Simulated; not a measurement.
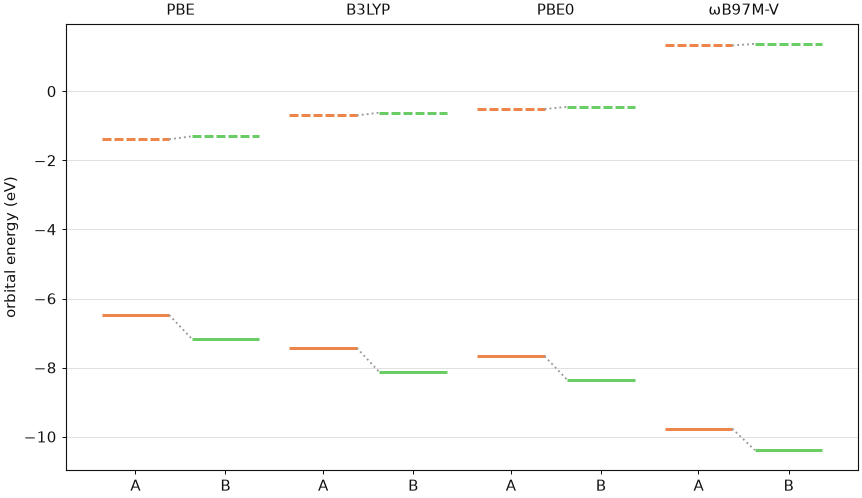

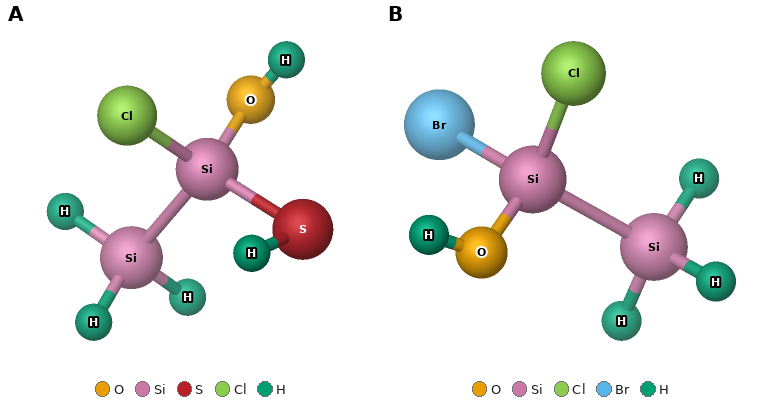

One change: A, Si₂H₅SOCl (SMILES O[Si@@]([SiH3])(S)Cl), becomes B, Si₂H₄OBrCl (SMILES O[Si@]([SiH3])(Cl)Br). SH on Si is replaced by Br. HOMO (solid) and LUMO (dashed) computed in def2-TZVPP at PBE0-D4/def2-TZVP geometries, both minima by their frequencies, gas phase. Empty levels above zero depend strongly on the basis.

Question: What does the change do to HOMO and LUMO?

Answer: PBE: the HOMO falls by 0.68 eV, the LUMO rises by 0.08 eV, and the separation goes from 5.09 to 5.86 eV. B3LYP: the HOMO falls by 0.70 eV, the LUMO rises by 0.08 eV, and the separation goes from 6.73 to 7.51 eV. PBE0: the HOMO falls by 0.68 eV, the LUMO rises by 0.06 eV, and the separation goes from 7.16 to 7.90 eV. ωB97M-V: the HOMO falls by 0.63 eV, the LUMO rises by 0.04 eV, and the separation goes from 11.09 to 11.76 eV.

Question: Do the functionals agree on the effect?

Answer: They agree on the direction for both levels; the HOMO shift lies between −0.70 and −0.63 eV and the LUMO shift between 0.04 and 0.08 eV, while the separations themselves differ by up to 6.0 eV between functionals.
